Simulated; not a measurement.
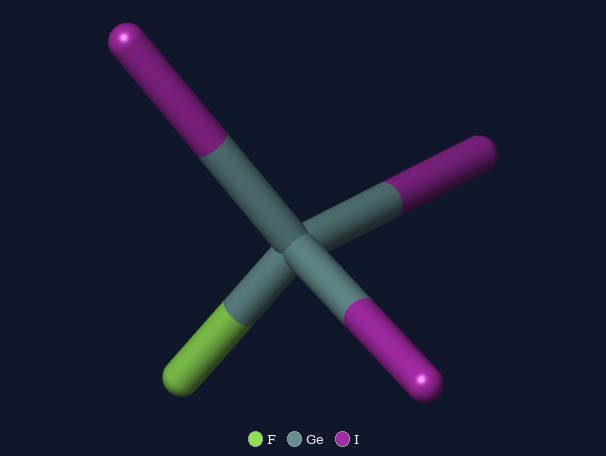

Starting geometry of the run.

Input file:

```yaml
crystal:
  periodic: [false, false, false]
  atoms:
    - {symbol: F, position_ang: [-0.359150, -0.044641, 1.757336]}
    - {symbol: Ge, position_ang: [-0.005737, -0.016041, 0.066889]}
    - {symbol: I, position_ang: [1.888666, -1.586702, -0.282697]}
    - {symbol: I, position_ang: [-2.073195, -0.756916, -1.097043]}
    - {symbol: I, position_ang: [0.599316, 2.330501, -0.485985]}
basis:
  gaussian: {orbitals: def2-SVP}
hamiltonian: {xc: {name: revPBE}, dispersion: d3bj}
md: {timestep: 0.5 fs, n_steps: 50, ensemble: nvt_langevin, temperature: 300, initial_velocities: maxwell_boltzmann, friction: 0.01, seed: 212}
```

It was started with:

```sh
dft run in.yaml --threads 4 --pin off --events-out ev --progress --plain --max-ram 11315MiB
```

Output (its end):

```
mean field -83530.42559763 eV, -3069.6865217568 hartree, gradient 5.0e-5 eV, S^2 0.000000; 1 other end points of the search recorded, 0 dependent functions left out
the calculation of the forces begins
reference -83530.42563720 eV, -3069.6865232110 hartree; 58, 58 occupied and 66, 66 virtual orbitals, 1447 factors
md step    50: t =    25.00 fs  T =   242.1 K  F+E_penalty+E_count = -83530.92476501 eV  E_kin = 0.156442 eV  (29 SCF iters)
Total energy: -83530.92480458 eV, -3069.7048672738 hartree
Atom 0 at    -0.376885     0.025373     1.909075 Å, force     0.191577    -0.002785    -0.913409 eV/Å
Atom 1 at    -0.006959     0.038990     0.147000 Å, force    -0.457010    -1.469385     0.848986 eV/Å
Atom 2 at     1.917550    -1.603586    -0.272882 Å, force    -0.224852     0.190988     0.130439 eV/Å
Atom 3 at    -2.085638    -0.754306    -1.118066 Å, force     0.159981     0.048462     0.203797 eV/Å
Atom 4 at     0.574132     2.292542    -0.522348 Å, force     0.330304     1.232720    -0.269813 eV/Å
Dipole moment:     0.092558     0.137177    -0.306368 e Å
```

Self-consistency was reached.

Cost: a run of the calculation behind this (5 atoms in its input) took 65 s on 4 threads of Arm Neoverse V2. The host was shared, so the time is rough. The program was a development build.
